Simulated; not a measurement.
# Alloy of ZnS and ZnSe (28 of 32 S sites exchanged), 64 atoms

How does this alloy cell relax, and what gap do PBEsol and HSE06 give?

All numbers are computed with an electronic-structure code (PAW, plane waves).

## (1) The system as built

64 atoms (32 Zn, 28 Se, 4 S); a = 11.200 Å, b = 11.200 Å, c = 11.200 Å, α = 90.00°, β = 90.00°, γ = 90.00°. All atoms were shaken off their sites by about 0.02 Å along each axis.

Plan of the steps: (2) PBEsol cell relaxation at the single k point (¼, ¼, ¼), on 1 × NVIDIA GB200 with 8 threads of Arm Neoverse-V2; (3) HSE06 single point at the single k point (¼, ¼, ¼), on 1 × NVIDIA GB200 with 8 threads of Arm Neoverse-V2.

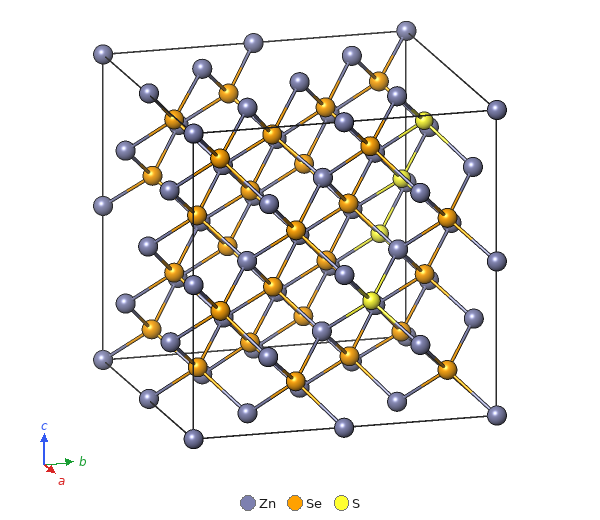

Start, viewed slightly off an axis; zinc blue, selenium orange, sulfur yellow. Atoms on faces are repeated.

## (2) PBEsol relaxation of the cell and the positions

in.yaml reads:

```yaml
crystal:
  lattice:
    - [11.200240, 0.000000, 0.000000]
    - [0.000000, 11.200240, 0.000000]
    - [0.000000, 0.000000, 11.200240]
  atoms:
    - { symbol: Zn, position: [0.002927, 0.000751, 0.000575] }
    - { symbol: Zn, position: [0.997165, 0.002269, 0.503181] }
    - { symbol: Zn, position: [0.998198, 0.498203, 0.998189] }
    - { symbol: Zn, position: [0.997000, 0.499703, 0.497666] }
    - { symbol: Zn, position: [0.497956, 0.004156, 0.001256] }
    - { symbol: Zn, position: [0.500160, 0.000760, 0.500834] }
    - { symbol: Zn, position: [0.498788, 0.500678, 0.999636] }
    - { symbol: Zn, position: [0.499230, 0.499526, 0.499848] }
    - { symbol: Zn, position: [0.249753, 0.253901, 0.998123] }
    - { symbol: Zn, position: [0.250633, 0.248156, 0.499395] }
    - { symbol: Zn, position: [0.249859, 0.747224, 0.002290] }
    - { symbol: Zn, position: [0.249770, 0.749229, 0.500835] }
    - { symbol: Zn, position: [0.751371, 0.253434, 0.000591] }
    - { symbol: Zn, position: [0.752117, 0.251979, 0.499412] }
    - { symbol: Zn, position: [0.751471, 0.746663, 0.000085] }
    - { symbol: Zn, position: [0.749029, 0.750865, 0.497997] }
    - { symbol: Zn, position: [0.249718, 0.001317, 0.249128] }
    - { symbol: Zn, position: [0.248746, 0.001470, 0.749278] }
    - { symbol: Zn, position: [0.249226, 0.500077, 0.249002] }
    - { symbol: Zn, position: [0.251664, 0.498566, 0.749917] }
    - { symbol: Zn, position: [0.749639, 0.000080, 0.252174] }
    - { symbol: Zn, position: [0.748742, 0.997492, 0.748509] }
    - { symbol: Zn, position: [0.747655, 0.499707, 0.248838] }
    - { symbol: Zn, position: [0.750284, 0.502485, 0.751824] }
    - { symbol: Zn, position: [0.000044, 0.247275, 0.249222] }
    - { symbol: Zn, position: [0.998320, 0.250927, 0.749335] }
    - { symbol: Zn, position: [0.998590, 0.749443, 0.249901] }
    - { symbol: Zn, position: [0.000672, 0.748524, 0.748430] }
    - { symbol: Zn, position: [0.498119, 0.250404, 0.248527] }
    - { symbol: Zn, position: [0.498936, 0.247393, 0.747611] }
    - { symbol: Zn, position: [0.498194, 0.750249, 0.250722] }
    - { symbol: Zn, position: [0.499528, 0.748847, 0.749726] }
    - { symbol: Se, position: [0.124678, 0.124187, 0.122895] }
    - { symbol: Se, position: [0.124888, 0.127129, 0.625253] }
    - { symbol: Se, position: [0.126446, 0.624081, 0.127459] }
    - { symbol: Se, position: [0.126477, 0.626461, 0.626217] }
    - { symbol: Se, position: [0.624097, 0.127451, 0.127816] }
    - { symbol: Se, position: [0.621888, 0.125658, 0.624474] }
    - { symbol: Se, position: [0.623951, 0.627788, 0.125349] }
    - { symbol: Se, position: [0.625594, 0.624252, 0.625695] }
    - { symbol: Se, position: [0.373771, 0.374466, 0.124937] }
    - { symbol: Se, position: [0.375335, 0.374741, 0.622676] }
    - { symbol: Se, position: [0.373054, 0.873548, 0.121969] }
    - { symbol: Se, position: [0.873420, 0.376206, 0.127274] }
    - { symbol: Se, position: [0.877851, 0.375823, 0.622684] }
    - { symbol: Se, position: [0.873767, 0.876122, 0.125958] }
    - { symbol: Se, position: [0.871347, 0.877336, 0.622986] }
    - { symbol: Se, position: [0.374512, 0.124125, 0.373143] }
    - { symbol: Se, position: [0.376972, 0.123409, 0.875194] }
    - { symbol: Se, position: [0.373811, 0.626375, 0.373845] }
    - { symbol: Se, position: [0.377120, 0.622481, 0.876388] }
    - { symbol: Se, position: [0.874942, 0.127168, 0.377453] }
    - { symbol: Se, position: [0.873785, 0.126318, 0.876109] }
    - { symbol: Se, position: [0.875757, 0.620980, 0.878572] }
    - { symbol: Se, position: [0.124683, 0.374523, 0.375543] }
    - { symbol: Se, position: [0.124352, 0.378091, 0.875178] }
    - { symbol: Se, position: [0.126485, 0.873178, 0.876848] }
    - { symbol: Se, position: [0.625296, 0.375263, 0.372627] }
    - { symbol: Se, position: [0.622797, 0.373190, 0.870525] }
    - { symbol: Se, position: [0.627201, 0.874628, 0.375838] }
    - { symbol: S, position: [0.373149, 0.875174, 0.622096] }
    - { symbol: S, position: [0.875885, 0.625235, 0.372027] }
    - { symbol: S, position: [0.122371, 0.876972, 0.376966] }
    - { symbol: S, position: [0.621238, 0.875013, 0.876321] }
  symmetry: { detect: false }
kpoints:
  mp_grid: { grid: [1, 1, 1], shift: [0.25, 0.25, 0.25] }
hamiltonian:
  xc: pbesol
scf:
  occupations: { method: fermi_dirac, width: 0.01 }
relax:
  f_tol: 0.03
  max_steps: 80
  escape_saddle: false
  adjacent_minimum: "off"
  cell: { fix: [shape] }
output:
  forces: true
  eigenvalues: true
  populations: true
```

On the command line:

```
$ dft run in.yaml --threads 8 --pin off --max-ram 118750MiB --runs-dir r --events-out ev --progress --plain --backend cuda --devices 0, --max-vram 170GiB
```

From the report of the run (the log itself wasn't saved):

```csv
item,value
plane waves,27609
k points,1
bands,514
electrons,856
SCF iterations of the last step,6
free energy (eV),-260450.2749
E at zero smearing (eV),-260450.2749
Fermi energy (eV),7.901
largest force (eV/Å),0.029 on atom 62
pressure (GPa),0.00
```

It took 5.1 s on 1 × NVIDIA GB200 with 8 threads of Arm Neoverse-V2, shared host; peak host memory 2 GiB.

The walk (solves on a freshly chosen basis count as rows, and their energies jump a little):

```csv
accepted step,energy change (eV),largest force component (eV/Å),SCF cycles,pressure (GPa)
1,0.000,0.817,9,0.16
2,-0.633,0.335,7,-0.04
3,-0.749,0.057,6,-0.02
4,-0.750,0.025,6,0.00
5,-0.749,0.025,6,0.00
```

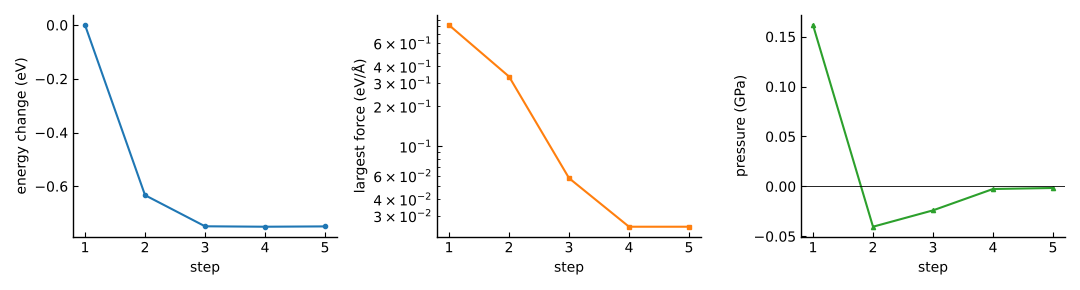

Energy, largest force component and pressure along the relaxation.

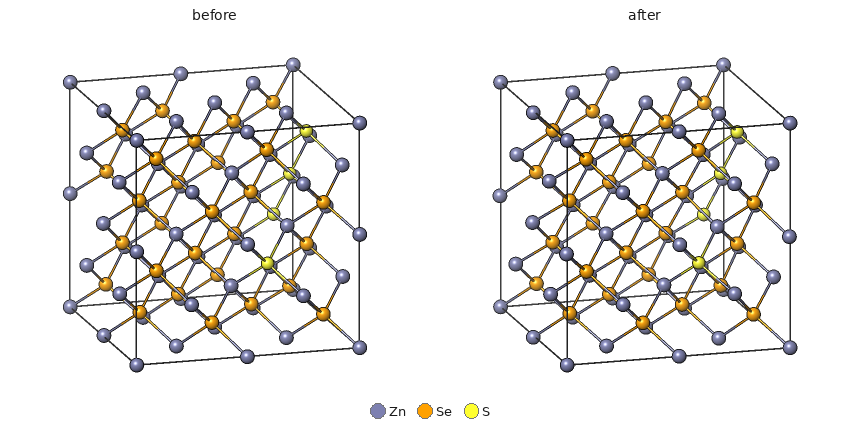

Before and after, at one scale.

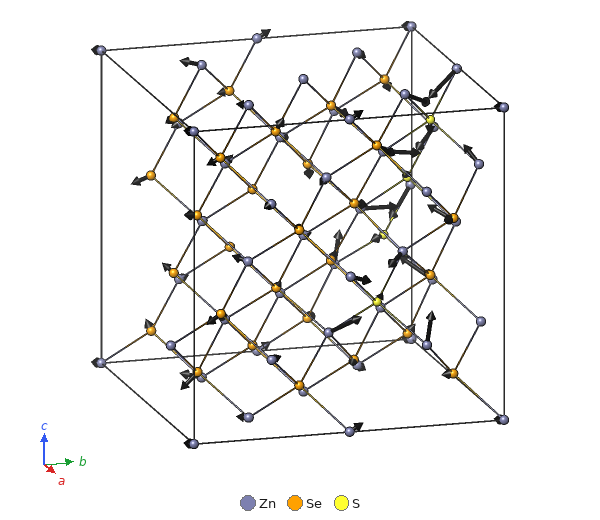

The relaxed cell; black arrows show the larger shifts of the atoms, drawn 12 times longer.

|  | before | after | change |
| --- | --- | --- | --- |
| a (Å) | 11.200 | 11.197 | -0.03 % |
| b (Å) | 11.200 | 11.197 | -0.03 % |
| c (Å) | 11.200 | 11.197 | -0.03 % |
| volume (Å³/atom) | 21.953 | 21.935 | -0.08 % |

Bond lengths by pair after relaxation (within a distance cut, which drops stretched bonds):

```csv
pair,count,mean (Å),spread (Å),least,most
S–Zn,16,2.345,0.006,2.335,2.357
Se–Zn,112,2.436,0.008,2.422,2.463
```

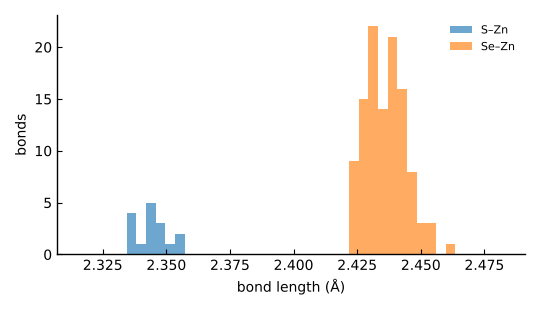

Spread of the bond lengths.

Top filled level 6.675 eV, lowest empty level 9.121 eV: 2.45 eV apart at the single k point (¼, ¼, ¼).

## (3) Single point with HSE06

in.yaml reads:

```yaml
crystal:
  lattice:
    - [11.197166, 0.000000, 0.000000]
    - [0.000000, 11.197166, 0.000000]
    - [0.000000, 0.000000, 11.197166]
  atoms:
    - { symbol: Zn, position: [0.999721, 0.999258, 0.000251] }
    - { symbol: Zn, position: [0.003890, 0.995041, 0.496047] }
    - { symbol: Zn, position: [0.999242, 0.501861, 0.000668] }
    - { symbol: Zn, position: [0.995654, 0.506012, 0.495564] }
    - { symbol: Zn, position: [0.503658, 0.995251, 0.995693] }
    - { symbol: Zn, position: [0.495381, 0.994828, 0.504615] }
    - { symbol: Zn, position: [0.500064, 0.501559, 0.000126] }
    - { symbol: Zn, position: [0.499549, 0.501945, 0.500517] }
    - { symbol: Zn, position: [0.250370, 0.248110, 0.999993] }
    - { symbol: Zn, position: [0.249080, 0.250253, 0.499871] }
    - { symbol: Zn, position: [0.249262, 0.750059, 0.000620] }
    - { symbol: Zn, position: [0.250174, 0.759521, 0.500841] }
    - { symbol: Zn, position: [0.750001, 0.250702, 0.000831] }
    - { symbol: Zn, position: [0.749588, 0.248674, 0.500666] }
    - { symbol: Zn, position: [0.744770, 0.755649, 0.995296] }
    - { symbol: Zn, position: [0.754286, 0.745867, 0.495542] }
    - { symbol: Zn, position: [0.244716, 0.994147, 0.254669] }
    - { symbol: Zn, position: [0.254515, 0.995347, 0.744965] }
    - { symbol: Zn, position: [0.249801, 0.501281, 0.250816] }
    - { symbol: Zn, position: [0.249244, 0.501861, 0.748957] }
    - { symbol: Zn, position: [0.749349, 0.999839, 0.250482] }
    - { symbol: Zn, position: [0.745353, 0.994656, 0.753207] }
    - { symbol: Zn, position: [0.754921, 0.506667, 0.254371] }
    - { symbol: Zn, position: [0.748939, 0.501331, 0.749543] }
    - { symbol: Zn, position: [0.999818, 0.250250, 0.250079] }
    - { symbol: Zn, position: [0.999543, 0.248849, 0.748707] }
    - { symbol: Zn, position: [0.999763, 0.750763, 0.259264] }
    - { symbol: Zn, position: [0.999586, 0.750362, 0.749385] }
    - { symbol: Zn, position: [0.499674, 0.248804, 0.250764] }
    - { symbol: Zn, position: [0.499706, 0.249600, 0.750022] }
    - { symbol: Zn, position: [0.499799, 0.750387, 0.249916] }
    - { symbol: Zn, position: [0.499456, 0.759203, 0.748538] }
    - { symbol: Se, position: [0.124733, 0.123015, 0.126280] }
    - { symbol: Se, position: [0.125440, 0.121900, 0.623556] }
    - { symbol: Se, position: [0.122956, 0.627099, 0.127563] }
    - { symbol: Se, position: [0.124751, 0.627775, 0.621672] }
    - { symbol: Se, position: [0.624013, 0.123260, 0.123484] }
    - { symbol: Se, position: [0.623393, 0.121958, 0.625339] }
    - { symbol: Se, position: [0.626189, 0.626702, 0.124653] }
    - { symbol: Se, position: [0.624365, 0.628566, 0.624605] }
    - { symbol: Se, position: [0.374532, 0.375083, 0.124954] }
    - { symbol: Se, position: [0.374492, 0.375182, 0.624546] }
    - { symbol: Se, position: [0.374393, 0.875451, 0.124829] }
    - { symbol: Se, position: [0.874211, 0.376673, 0.126297] }
    - { symbol: Se, position: [0.874757, 0.376662, 0.623241] }
    - { symbol: Se, position: [0.874532, 0.873027, 0.126080] }
    - { symbol: Se, position: [0.874088, 0.874207, 0.623186] }
    - { symbol: Se, position: [0.373165, 0.121651, 0.375804] }
    - { symbol: Se, position: [0.375375, 0.121802, 0.873457] }
    - { symbol: Se, position: [0.373066, 0.628207, 0.376386] }
    - { symbol: Se, position: [0.375850, 0.628007, 0.872914] }
    - { symbol: Se, position: [0.875836, 0.123337, 0.375162] }
    - { symbol: Se, position: [0.872938, 0.123103, 0.874183] }
    - { symbol: Se, position: [0.873011, 0.626966, 0.874864] }
    - { symbol: Se, position: [0.123175, 0.376575, 0.375231] }
    - { symbol: Se, position: [0.124322, 0.374993, 0.874720] }
    - { symbol: Se, position: [0.125743, 0.875137, 0.873246] }
    - { symbol: Se, position: [0.625896, 0.376654, 0.374549] }
    - { symbol: Se, position: [0.624407, 0.375200, 0.874583] }
    - { symbol: Se, position: [0.624524, 0.873944, 0.376355] }
    - { symbol: S, position: [0.374423, 0.874307, 0.624386] }
    - { symbol: S, position: [0.875959, 0.627097, 0.374443] }
    - { symbol: S, position: [0.124270, 0.873068, 0.376095] }
    - { symbol: S, position: [0.622746, 0.874578, 0.872884] }
  symmetry: { detect: false }
kpoints:
  mp_grid: { grid: [1, 1, 1], shift: [0.25, 0.25, 0.25] }
hamiltonian:
  xc: hse06
scf:
  occupations: { method: fermi_dirac, width: 0.01 }
output:
  forces: true
  eigenvalues: true
  populations: true
  eigenstates: { kpoints: [[0.25, 0.25, 0.25]], e_range: [-6.0, 6.0], localisation: true }
```

On the command line:

```
$ dft run in.yaml --threads 8 --pin off --max-ram 118750MiB --runs-dir r --events-out ev --progress --plain --backend cuda --devices 0, --max-vram 170GiB
```

Only the run's report was kept, not its log:

```csv
item,value
plane waves,27609
k points,1
bands,514
electrons,856
SCF iterations,20
outer exchange loops,2
free energy (eV),-263046.1286
E at zero smearing (eV),-263046.1286
Fermi energy (eV),7.972
largest force (eV/Å),0.050 on atom 27
```

Run time: 38 s. Hardware: 1 × NVIDIA GB200 with 8 threads of Arm Neoverse-V2, shared host; peak host memory 5.1 GiB.

At the single k point (¼, ¼, ¼) the filled levels end at 6.135 eV and the empty ones begin at 9.803 eV, a spacing of 3.67 eV.

Frontier states and how far they spread:

```csv
level (eV),spin,filling,atoms sharing it,main element,its share,largest atom
-0.57,both,2.00,34.5,Se,0.73,–
-0.43,both,2.00,39.1,Se,0.71,–
-0.39,both,2.00,39.9,Se,0.73,–
-0.34,both,2.00,40.4,Se,0.75,–
0.00,both,2.00,46.2,Se,0.73,–
0.00,both,2.00,45.8,Se,0.73,–
3.67,both,0.00,62.1,Zn,0.55,–
4.05,both,0.00,61.9,Zn,0.57,–
```

Forces by HSE06 reach 0.05 eV/Å at most on these atoms (on Zn27).

## (4) What came out

```
             level         time  top filled to lowest empty (eV)
PBEsol, relaxation  5.1 s (GPU)                             2.45
             HSE06   38 s (GPU)                             3.67
```

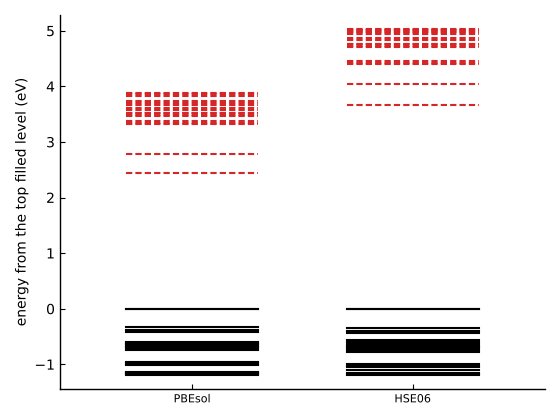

Levels near the gap by PBEsol, HSE06: filled black, empty red and dashed.

| quantity | value |
| --- | --- |
| relaxation | 5 recorded steps, 0.75 eV gained |
| largest shift | 0.14 Å (Zn2 and others alike) |
| relaxed cell | a = 11.197 Å, b = 11.197 Å, c = 11.197 Å, α = 90.00°, β = 90.00°, γ = 90.00° |
| mean bonds | S–Zn 2.345, Se–Zn 2.436 Å |

**In words.** The relaxation lowers the energy by 0.75 eV; the largest shift is 0.14 Å (Zn2 and others alike), while the volume changes by -0.1 %. The mean lengths of the listed bonds run from S–Zn 2.34 Å to Se–Zn 2.44 Å. At the same k points, PBEsol gives a spacing 1.22 eV smaller than the 3.67 eV of HSE06. No spin–orbit coupling is included; with elements this heavy it would shift the edges. With one k point the spacing samples only the states that fold onto it, so it can exceed the gap over the zone.
